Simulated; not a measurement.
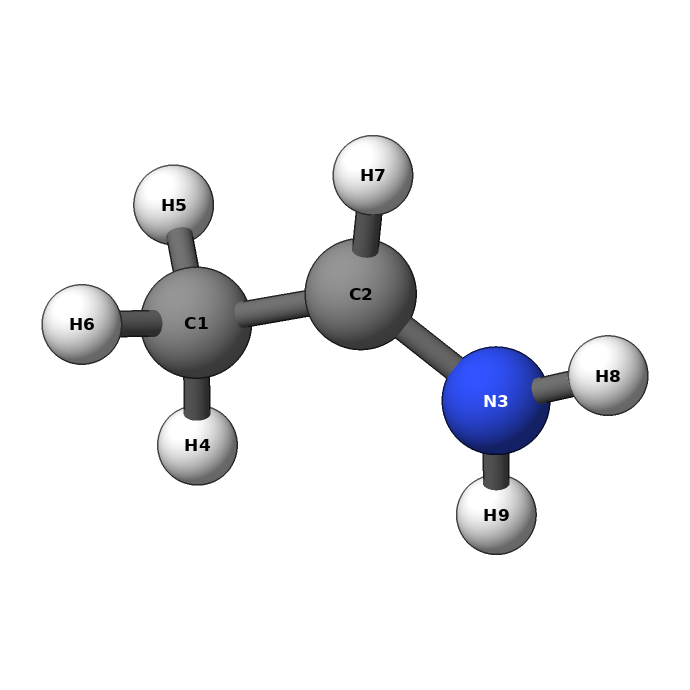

The questions are on Mulliken charges. State: charge +1, singlet. The geometry was computed by an optimisation with PBE0-D4/def2-TZVP. No frequency run is at hand to confirm it as a minimum. Level of theory: RKS PBE0-D4/def2-TZVP.

Q: Which atom carries the highest charge (most positive or least negative)?

A: H8 (0.32 e).

Q: And the lowest?

A: C1 (−0.35 e).

List the Mulliken charges.

```
atom  value (e)
  C1      −0.35
  C2       0.12
  N3      −0.23
  H4       0.17
  H5       0.21
  H6       0.21
  H7       0.22
  H8       0.32
  H9       0.31
```

Mulliken values depend strongly on the basis set and can even reverse the polarity of a bond.

The PBE0-D4/def2-TZVP run behind this (9 atoms in its input) took 10 s of wall time on 2 threads of Arm Neoverse V1. The host was shared with other jobs. The program was a development build.
